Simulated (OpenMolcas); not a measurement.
**AlSiNH6O (SMILES O[SiH2][NH][AlH2]): methods side by side**

AlSiNH6O: 10 atoms, total charge 0, spin state singlet. As SMILES, `O[SiH2][NH][AlH2]`. Geometry: relaxed at PBE0-D4/def2-TZVP. This is one conformer, not always the lowest.

```xyz
10

O    -1.8174   -0.6938   -1.0565
Si   -0.5766    0.3739   -0.8516
N     0.6933   -0.3823    0.0096
Al    1.2333   -0.0948    1.6863
H    -2.3998   -0.5479   -1.8031
H    -1.0002    1.5438   -0.0395
H    -0.1428    0.8313   -2.2032
H     1.1594   -1.1278   -0.4930
H     0.5084    1.0306    2.5252
H     2.4254   -0.9842    2.2287
```

Quantity: the dipole moment, in D. The values are calculated.

| level | kind | program | value (D) | CPU time |
| --- | --- | --- | --- | --- |
| SVWN5/6-31G* (spherical functions) | LDA | OpenMolcas | 1.70 | 40 s |
| PBE/6-31G* (spherical functions) | GGA | OpenMolcas | 1.63 | 58 s |
| revPBE/6-31G* (spherical functions) | GGA | OpenMolcas | 1.61 | 57 s |
| M06-L/6-31G* (spherical functions) | meta-GGA | OpenMolcas | 1.49 | 71 s |
| TPSS/6-31G* (spherical functions) | meta-GGA | OpenMolcas | 1.64 | 72 s |
| r2SCAN/6-31G* (spherical functions) | meta-GGA | OpenMolcas | 1.61 | 71 s |
| M06-2X/6-31G* (spherical functions) | hybrid meta-GGA | OpenMolcas | 1.53 | 41 s |
| PBE0/6-31G* (spherical functions) | global hybrid | OpenMolcas | 1.53 | 44 s |

The values span 1.49 to 1.70 D. Magnitudes only. CPU times are rough (shared hosts).

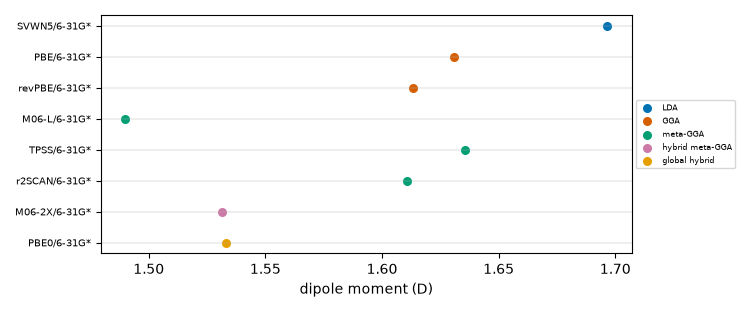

The values of the table, level by level.

Hardware for the timed runs behind this: one thread of AMD EPYC 7R43 (Zen 3). The machines were shared with other jobs.
